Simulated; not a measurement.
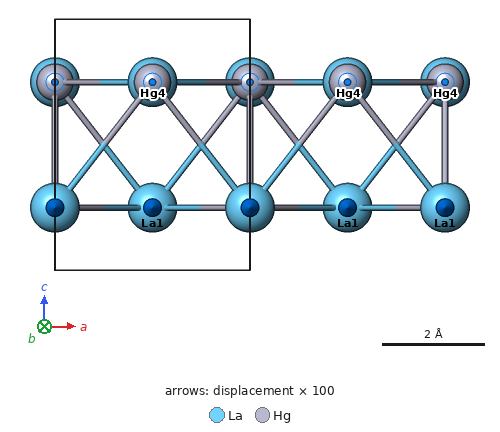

A relaxation of crystalline LaHg (built on the CrB type). The starting structure is drawn; blue arrows show the displacements (the part carried along by the change of the cell is left out), 100 times their true length.

Style: ball-and-stick. Shown: the conventional cell (2 times the calculation's cell), repeated 2 × 1 × 1 with one cell outlined, along the b axis. Lengths and directions refer to the drawn axes.

Case: volume × 1.020.

Theory: DFT PBEsol, scalar-relativistic, plane waves, PAW.

Input file:
```yaml
crystal:
  lattice:
    - [1.91935836, -6.1714669979, 0.0]
    - [1.91935836, 6.1714669979, 0.0]
    - [0.0, 0.0, 4.938932003]
  atoms:
    - { symbol: La, position: [0.8499131782, 0.1500868218, 0.25] }
    - { symbol: La, position: [0.1500868218, 0.8499131782, 0.75] }
    - { symbol: Hg, position: [0.5751119803, 0.4248880197, 0.25] }
    - { symbol: Hg, position: [0.4248880197, 0.5751119803, 0.75] }
basis:
  ecutwfc: 420
  ecutrho_ratio: 4
kpoints:
  mp_grid: { grid: [8, 8, 8] }
hamiltonian:
  xc: pbesol
scf:
  occupations: { method: gaussian, width: 0.05 }
output:
  forces: true
  stress: true
  eigenvalues: true
relax:
  f_tol: 0.01
  max_steps: 40
  cell: { stress_tol: 0.1, fix: [volume] }
```

Which element moves most?

Lanthanum: up to 0.019 Å, against 0.009 Å for mercury.

What happened in the run?

The largest moves relative to the cell, 0.019 Å, are those of La1 and La2. La1 goes along −b. By element the largest moves are La 0.019 Å, Hg 0.009 Å. The drawn cell changes at constant volume: a 3.839 → 3.857 Å (+0.5 %), b 12.343 → 12.307 Å (−0.3 %), c 4.939 → 4.929 Å (−0.2 %). Some distances before and after: La1–Hg3 3.378 → 3.368 Å, La1–Hg4 3.262 → 3.255 Å. The space group stays Cmcm (No. 63). The energy falls by 0.4 meV per atom in 2 accepted moves (3 points after the start). The largest force component goes from 0.052 to 0.0058 eV/Å. The pressure goes from −1.09 to −0.90 GPa. At 1 point the geometry stayed and the basis and grid were re-selected for the new cell (energy shift of less than 0.05 meV per atom at most each time).

Cost: the PBEsol fixed-volume relaxation behind this (4 atoms in its input) took 51 s (wall time) on 4 threads (processor not recorded). The program was a development build.
